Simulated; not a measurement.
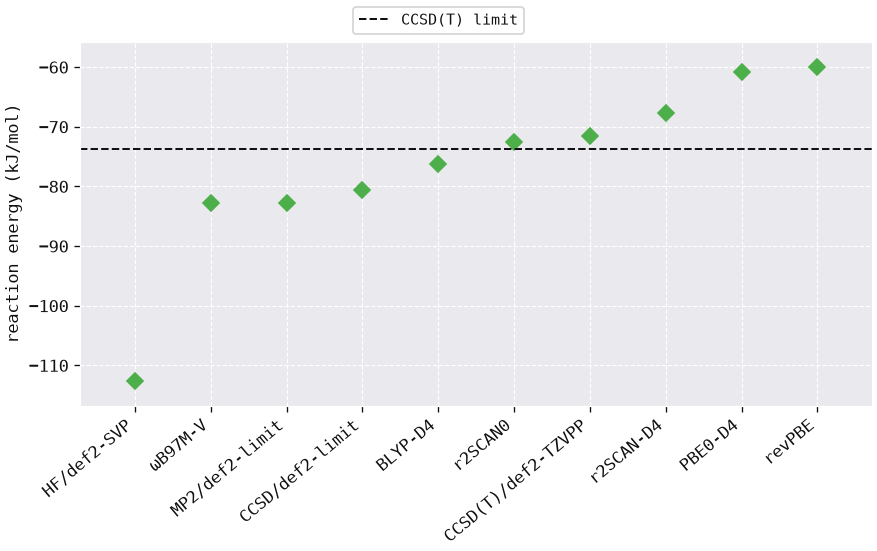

Electronic reaction energy of CH₈AlSbSi (C[SiH]([AlH2])[SbH2]) + HCl (Cl) → CH₆ClSbSi (C[SiH](Cl)[SbH2]) + AlH₃ ([AlH3]) (SMILES in brackets) at several levels (functionals in def2-TZVPP unless a basis is named), isolated molecules at PBE0-D4 triple-zeta geometries, minima by their frequencies, no zero-point or thermal terms. The line is frozen-core CCSD(T) at the basis limit (MP2 extrapolated from triple and quadruple zeta, plus CCSD(T) less MP2 in a smaller set). No dispersion term is added to r2SCAN0 and revPBE. The distance of HF/def2-SVP and CCSD(T)/def2-TZVPP to the limit includes basis error. Core potentials past Kr.

Question: Which level comes closest to the line (CCSD(T) limit), and which misses most?

Answer: Closest r2SCAN0 (−72.5 kJ/mol), against −73.8 kJ/mol; farthest HF/def2-SVP (−112.5 kJ/mol).

Question: Give the values.

Answer:
```tsv
level	kJ/mol	less CCSD(T) limit
HF/def2-SVP	−112.5	−38.8
ωB97M-V	−82.8	−9.1
MP2/def2-limit	−82.7	−9.0
CCSD/def2-limit	−80.7	−6.9
BLYP-D4	−76.3	−2.5
r2SCAN0	−72.5	1.2
CCSD(T)/def2-TZVPP	−71.5	2.2
r2SCAN-D4	−67.6	6.1
PBE0-D4	−60.9	12.9
revPBE	−59.9	13.8
CCSD(T) limit	−73.8	0.0
```

Caveats: outer-core shells are correlated without core-valence functions, which makes the correlated values less sure; spin-orbit coupling is left out, and with Sb it can shift these values.
